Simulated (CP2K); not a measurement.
# C 1s spectrum of piperidine

Piperidine (C₅H₁₁N) as a free molecule: its C 1s excitations, computed by linear-response time-dependent DFT in CP2K (PBE with 45 % exact exchange, aug-cc-pVDZ basis) at a relaxed geometry; the core level is corrected by the GW2X method. Each line is drawn as a Gaussian of 0.4 eV full width. Dashed lines mark the ionisation thresholds.

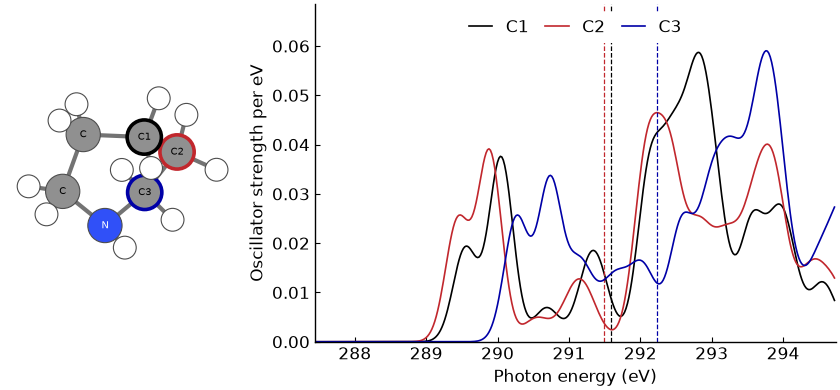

The first maxima lie at 289.5 eV for C2 (bonded to two C and two H), 289.6 eV for C1 (bonded to two C and two H) and 290.3 eV for C3 (bonded to C, N and two H). The level of C3 is the deepest: its ionisation energy, 292.2 eV, exceeds that of C2 by 0.7 eV. C2 and C3 stand for several atoms each with the same bonds; the curves are for one atom. C 1s lines computed in this way lie anywhere from about right to 2.5 eV too high, depending on the molecule; vibrations are left out. Above the threshold the continuum is cut into single lines by the finite basis, so their positions mean little.

The run (CP2K, core-level spectrum, PBEh(45%), all-electron, C5H11N, 17 atoms, basis aug-cc-pVDZ) took 53 s on 2 threads of Arm Neoverse V1, shared host.
